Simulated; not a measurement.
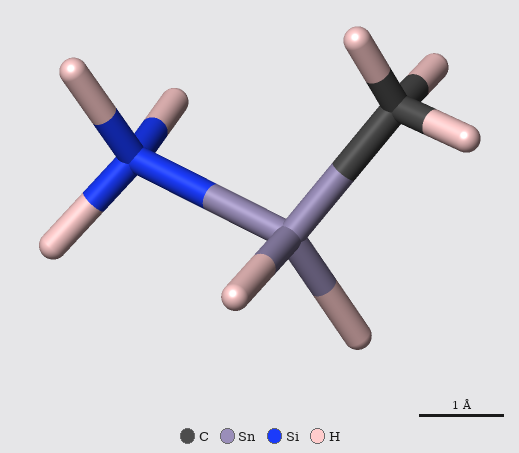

CH8SiSn (coarse preliminary run), before the relaxation. Style: stick. Shown at a tilt.

The start comes from a force field.

Level of theory: RKS PBE-D4/def2-SVP.

The input:
```yaml
crystal:
  periodic: [false, false, false]
  atoms:
    - {symbol: C, position_ang: [-1.231400, 1.327400, -0.328100]}
    - {symbol: Sn, position_ang: [-0.130600, -0.355700, -0.876100]}
    - {symbol: Si, position_ang: [1.275800, -1.015600, 1.064000]}
    - {symbol: H, position_ang: [-1.842500, 1.682800, -1.200900]}
    - {symbol: H, position_ang: [-1.919400, 1.123300, 0.514500]}
    - {symbol: H, position_ang: [-0.596200, 2.221000, -0.077800]}
    - {symbol: H, position_ang: [-1.177500, -1.668000, -1.281400]}
    - {symbol: H, position_ang: [0.929400, 0.045600, -2.254100]}
    - {symbol: H, position_ang: [0.454100, -1.313000, 2.272100]}
    - {symbol: H, position_ang: [2.106700, -2.199600, 0.744400]}
    - {symbol: H, position_ang: [2.196900, 0.094900, 1.444200]}
basis:
  gaussian: {orbitals: def2-SVP}
hamiltonian: {xc: pbe, dispersion: d4}
relax: {f_tol: 0.03, max_steps: 200}
```

Question: Predict the outcome.

Answer: The atom that moves furthest after the best rigid fit is C1 (0.12 Å). By element the largest moves are C 0.12 Å, H 0.11 Å, Si 0.10 Å, Sn 0.02 Å. Among the contacts that change: Sn2–Si3 2.485 → 2.587 Å, C1–Sn2 2.084 → 2.175 Å, Sn2–H8 1.784 → 1.734 Å, Si3–H10 1.481 → 1.506 Å. Bond angles that change, for instance: H4–C1–H6 103.2° → 109.2°, Sn2–C1–H6 113.7° → 109.7°, H7–Sn2–H8 110.5° → 107.7°. After 4 geometry steps the energy has fallen by 3.88 kcal/mol. Largest force component: 1.9 eV/Å at the start, 0.012 eV/Å at the end.

The structure at the end:

```xyz
11

C    -1.3022    1.4095   -0.3725
Sn   -0.1212   -0.3441   -0.8851
Si    1.3528   -1.0554    1.1179
H    -1.9195    1.7127   -1.2395
H    -1.9648    1.1766    0.4823
H    -0.6302    2.2434   -0.0950
H    -1.1838   -1.6381   -1.3350
H     0.8756    0.0203   -2.2562
H     0.4926   -1.3756    2.3126
H     2.1804   -2.2703    0.7907
H     2.2856    0.0642    1.5004
```

The end point in the same view:

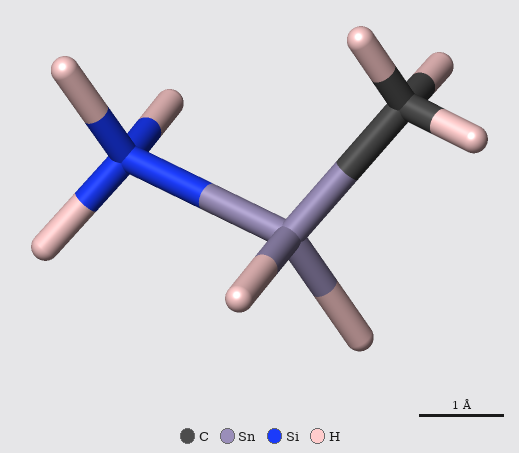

Run time: a run of the calculation behind this (11 atoms in its input) needed 6.5 s of wall time on 4 threads (processor not recorded). The program was a development build.
